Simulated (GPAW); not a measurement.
# Magnetic state of Fe2 W2 Fe2 001 from several starts, part 2 of 2

Aim: find out whether Fe2 W2 Fe2 001 carries moments, and which collinear order costs least.

GPAW 26.7.0; PBE; plane waves with GPAW's PAW setups, scalar-relativistic.

So far. Step 2 (Run 1 (ferro ++++)): After 59 cycles the largest moment stands at 2.79 μB.

## (3) Order 2, typed as antiferro ++--

Reversing part of the moments tests the sign of the couplings between them.

The input, order2.py:

```python
import json
import numpy as np
from ase import Atoms
from ase.parallel import paropen, parprint
from gpaw import GPAW

atoms = Atoms(['Fe', 'Fe', 'W', 'W', 'Fe', 'Fe'],
    cell=[[3.165, 0.0, 0.0],
         [0.0, 3.165, 0.0],
         [0.0, 0.0, 18.698462]],
    scaled_positions=[[0.0, 0.0, 0.320882],
         [0.5, 0.5, 0.38388],
         [0.0, 0.0, 0.45769],
         [0.5, 0.5, 0.54231],
         [0.0, 0.0, 0.61612],
         [0.5, 0.5, 0.679118]],
    pbc=True,
    magmoms=[2.6, 2.6, 0.0, 0.0, -2.6, -2.6])
atoms.calc = GPAW(mode={'name': 'pw', 'ecut': 450},
    xc='PBE',
    kpts={'size': (20, 20, 1), 'gamma': True},
    occupations={'name': 'fermi-dirac', 'width': 0.05},
    convergence={'density': 1e-05, 'energy': 1e-05},
    maxiter=200,
    mixer={'name': 'pulay', 'beta': 0.03, 'nmaxold': 8, 'weight': 100},
    symmetry={'tolerance': 1e-4},
    txt='order2.txt')
e = atoms.get_potential_energy(force_consistent=True)
res = {'free_energy': e, 'energy_sigma0': atoms.get_potential_energy(), 'fermi_energy': atoms.calc.get_fermi_level()}
res['moments'] = atoms.get_magnetic_moments().tolist()
res['total'] = atoms.get_magnetic_moment()
parprint('site moments (muB):', np.round(res['moments'], 3))
parprint(f"total moment: {res['total']:.3f} muB")
parprint(f'free energy: {e:.6f} eV')
atoms.calc.write('order2.gpw')
with paropen('results.json', 'w') as f:
    json.dump(res, f)
```

Started as:

```console
$ OMP_NUM_THREADS=1 mpirun -n 4 gpaw python order2.py > order2.log
```

Numbers of over 12 decimals in the logs are rounded to 6 here.

The log of the run:

```text
site moments (muB): [ 2.784  1.883 -0.186  0.186 -1.883 -2.784]
total moment: 0.000 muB
free energy: -55.189804 eV

--- order2.txt ---
Input parameters:
  mode=PW(ecut=450),
  convergence={'density': 1e-05, 'energy': 1e-05},
  kpts=MonkhorstPack(size=(20, 20, 1), gamma=True),
  maxiter=200,
  mixer=Pulay(name='pulay', nmaxold=8, beta=0.03, weight=100, sigma=0.015, g_ss=None),
  occupations=Occupations(name='fermi-dirac', width=0.05),
  symmetry=Symmetry(tolerance=0.0001),
  xc=XC(name='PBE')

Diagonalizing LCAO Hamiltonian
Converting LCAO to pw mode
   .-------.
  /|       |
 * |       |
 | |       |
 | |       |
 | |       |
 | |       |
 | |       |
 | |  Fe   |
 | |       |
 | |       |
 Fe|       |
 | |  W    |
 | |       |
 W |       |
 | |  Fe   |
 | |       |
 | |       |
 Fe|       |
 | |       |
 | |       |
 | |       |
 | |       |
 | .-------.
 |/       /
 *-------*

Atoms  # Å, Bohr magnetons
|   | symbol |        x |        y |         z |    initial magnetic moments |
|---|--------|----------|----------|-----------|-----------------------------|
| 0 |     Fe | 0.000000 | 0.000000 |  6.000000 | ( 0.0000,  0.0000,  2.6000) |
| 1 |     Fe | 1.582500 | 1.582500 |  7.177966 | ( 0.0000,  0.0000,  2.6000) |
| 2 |      W | 0.000000 | 0.000000 |  8.558099 | ( 0.0000,  0.0000,  0.0000) |
| 3 |      W | 1.582500 | 1.582500 | 10.140363 | ( 0.0000,  0.0000,  0.0000) |
| 4 |     Fe | 0.000000 | 0.000000 | 11.520496 | ( 0.0000,  0.0000, -2.6000) |
| 5 |     Fe | 1.582500 | 1.582500 | 12.698462 | ( 0.0000,  0.0000, -2.6000) |

Unit cell  # Å
| periodic |        x |        y |         z |   lengths |    angles |
|----------|----------|----------|-----------|-----------|-----------|
|      yes | 3.165000 | 0.000000 |  0.000000 |  3.165000 | 90.000000 |
|      yes | 0.000000 | 3.165000 |  0.000000 |  3.165000 | 90.000000 |
|      yes | 0.000000 | 0.000000 | 18.698462 | 18.698462 | 90.000000 |

Number of symmetries: 8

BZ-sampling:
  Number of BZ points: 400
  Number of IBZ points: 66

  Monkhorst-Pack size: [20, 20, 1]
  Monkhorst-Pack shift: [0.025, 0.025, 0.0]

Plane wave coefficients: 4121
Cutoff: 450.000000 eV

Spin-components: 2 (collinear spins)
Bands:           40
Projectors:      36
Spin-degeneracy: 1
Datatype:        complex128

Parallelization:
  kpt:    4
  domain: 1
  band:   1

Density:
  Valence electrons: 60.0
  Components: 2
  Grid points: [16 16 96]
  Charge: 0.0  # |e|

Potential:
  Grid points: [16 16 96]

[... setups left out ...]
Reference energy: -1016021.161710  # eV

eigensolver:
  PPCG
  Converge bands: occupied
  niter=2

density mixing:
  Pulay-Mixer
  Linear mixing parameters: 0.03
  Old densities: 8
  Fourier metric: weight=100, sigma=0.015

occupation numbers:
  Fermi-Dirac:
    width: 0.0500  # eV

poisson solver:
  ecut: 3600.000000  # eV

xc functional:
  name: PBE with 2 nearest neighbor stencil

convergence criteria:
- Maximum integral of absolute [dens]ity change: 1e-05 electrons / valence electron
- Maximum [total energy] change in last 3 cyles: 1e-05 eV / valence electron
- Maximum integral of absolute [eigenst]ate change: 4e-08 eV^2 / valence electron
maximum number of iterations: 200

SCF iterations
|iter     |      energy | eigst |  dens |  magmom |
|---------|-------------|-------|-------|---------|
|iter:   1|       0s |  -57.198732 | +0.27 |       |  +0.0000|
|iter:   2|       9s |  -56.606434 | -1.28 | -0.87 |  +0.0000|
|iter:   3|      19s |  -55.845930 | -1.47 | -0.94 |  -0.0000|
|iter:   4|      29s |  -55.596835 | -2.20 | -1.02 |  +0.0000|
|iter:   5|      38s |  -54.918861 | -0.71 | -1.05 |  -0.0000|
|iter:   6|      47s |  -54.988761 | -1.89 | -1.23 |  -0.0000|
|iter:   7|      56s |  -55.066885 | -1.75 | -1.21 |  -0.0000|
|iter:   8|      65s |  -54.964486 | -1.56 | -1.32 |  +0.0000|
|iter:   9|      74s |  -54.993931 | -2.89 | -1.48 |  -0.0000|
|iter:  10|      83s |  -55.079690 | -2.14 | -1.49 |  +0.0000|
[... 37 iterations left out ...]
|iter:  48|     364s |  -55.157550c| -7.45c| -4.29 |  +0.0000|
|iter:  49|     368s |  -55.157550c| -7.78c| -4.46 |  +0.0000|
|iter:  50|     372s |  -55.157550c| -7.82c| -4.57 |  +0.0000|
|iter:  51|     377s |  -55.157550c| -8.04c| -4.68 |  +0.0000|
|iter:  52|     380s |  -55.157550c| -8.19c| -4.79 |  +0.0000|
|iter:  53|     384s |  -55.157550c| -8.43c| -4.85 |  +0.0000|
|iter:  54|     387s |  -55.157549c| -8.53c| -4.91 |  +0.0000|
|iter:  55|     391s |  -55.157550c| -8.90c| -4.93 |  +0.0000|
|iter:  56|     395s |  -55.157549c| -8.91c| -4.95 |  +0.0000|
|iter:  57|     398s |  -55.157550c| -8.91c| -5.02c|  +0.0000|

Converged in 57 steps
Energy contributions relative to reference atoms: (reference = -1016021.161710)

Energy contributions:
  Kinetic:          33.657106
  Coulomb:         -33.642253
  Zero:              0.494915
  External:          0.000000
  Xc:              -55.635062
  Entropy:          -0.064509
  Spinorbit:         0.000000
  ----------------------------
  Free energy:     -55.189804
  Extrapolated:    -55.157550

dipole moment: (-27.255803, -27.255803, -0.000332)  # |e|*Ang

Total magnetic moment: (0.000000, 0.000000, 0.000002)

Local magnetic moments
|        x |        y |         z |
|----------|----------|-----------|
| 0.000000 | 0.000000 |  2.783849 |  # Fe   0
| 0.000000 | 0.000000 |  1.883342 |  # Fe   1
| 0.000000 | 0.000000 | -0.186462 |  # W    2
| 0.000000 | 0.000000 |  0.186463 |  # W    3
| 0.000000 | 0.000000 | -1.883341 |  # Fe   4
| 0.000000 | 0.000000 | -2.783848 |  # Fe   5

Fermi level: 2.904
Eigenvalues  # (at kpt = [-0.000, -0.000, 0.000])
| band index |      eig [eV] | occ [0-1] |      eig [eV] | occ [0-1] |
|------------|---------------|-----------|---------------|-----------|
|          0 |       -70.994 |     1.000 |       -70.994 |     1.000 |
|        ... |               |           |               |           |
|         22 |         1.123 |     1.000 |         1.123 |     1.000 |
|         23 |         1.472 |     1.000 |         1.472 |     1.000 |
|         24 |         1.707 |     1.000 |         1.707 |     1.000 |
|         25 |         1.980 |     1.000 |         1.980 |     1.000 |
|         26 |         2.002 |     1.000 |         2.002 |     1.000 |
|         27 |         2.002 |     1.000 |         2.002 |     1.000 |
|         28 |         2.502 |     1.000 |         2.502 |     1.000 |
|         29 |         2.502 |     1.000 |         2.502 |     1.000 |
|         30 |         2.953 |     0.271 |         2.953 |     0.271 |
|         31 |         3.058 |     0.044 |         3.058 |     0.044 |
|         32 |         3.480 |     0.000 |         3.480 |     0.000 |
|         33 |         3.484 |     0.000 |         3.484 |     0.000 |
|         34 |         3.484 |     0.000 |         3.484 |     0.000 |
|         35 |         3.576 |     0.000 |         3.576 |     0.000 |
|         36 |         4.438 |     0.000 |         4.438 |     0.000 |
|         37 |         4.468 |     0.000 |         4.468 |     0.000 |
|        ... |               |           |               |           |
|         39 |         5.339 |     0.000 |         5.339 |     0.000 |

No gap
No difference between direct/indirect transitions
```

Elapsed: 7 min, on 4 MPI ranks of AMD EPYC 7R32 (Zen 2), shared host; peak memory 1.3 GiB.

Spin moment in the augmentation sphere by atom:

```tsv
atom	spin moment in the augmentation sphere (μB)
Fe1	2.78
Fe2	1.88
W3	-0.19
W4	0.19
Fe5	-1.88
Fe6	-2.78
```

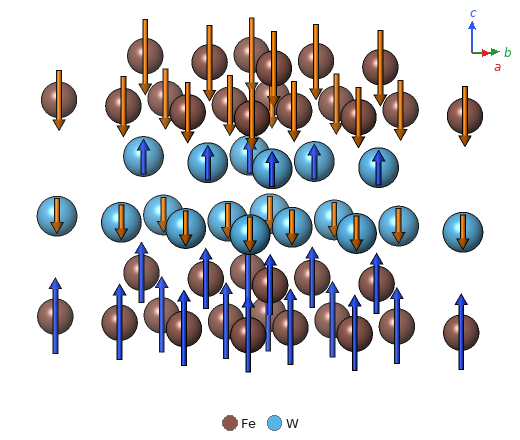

Spin moment in the augmentation sphere as arrows, the longest 2.78 μB. Up and down stand for the sign. Arrows give size and sign along the axis of quantisation, drawn up and down the page. Each arrow also spans its atom, so small moments look longer than they are. The two directions have two colours. 3×2×1 cells are drawn. Some periodic images of atoms are drawn too.

This step gave:

- magnetization: 0 μB
- final state: antiferromagnetic

It lies 12.4 meV a seeded atom over the first start, and its largest moment is 2.78 μB against 2.79 μB.

## (4) The states side by side

These are free energies at a smearing of 0.05 eV, so its entropy term is in the differences. They are divided by the number of seeded atoms, so that cells of unlike size compare.

Orders:

```tsv
start	final state	typed order kept	energy over the lowest (meV a seeded atom)	largest site moment (μB)	net moment (μB a primitive cell)	mesh matched	CPU time (s)
ferro ++++	ferromagnetic	yes	0	2.787	8.809	yes	2310
antiferro ++--	antiferromagnetic	yes	12.44	2.784	0	yes	1675
```

## (5) Summary of results

| Item | Value |
| --- | --- |
| lowest state found | ferromagnetic (typed ferro ++++) |
| largest site moment | 2.79 μB |
| next state | antiferromagnetic, 12.4 meV a seeded atom higher |

In words: The lowest state found is ferromagnetic, reached from the start ferro ++++, with moments up to 2.79 μB. The next state costs 12 meV a seeded atom. This is the lowest of 2 finished starts, no proof of the ground state.

[Logs and program files are shortened in this print: banners, set-up blocks, solver, clock and traceback lines can be left out without a mark of their own.]

[Logs are printed without paths, hosts, clocks, repeated set-up lines and the standing remarks that a program may print on its own settings, such as how far it seeks lower states.]

[Hosts, paths, dates, database ids (printed as entryN), source tags and the programs' standing remarks are cut or masked in the printed files.]

[Where a cell is said to come from a database of computed structures, the database is the Materials Project.]
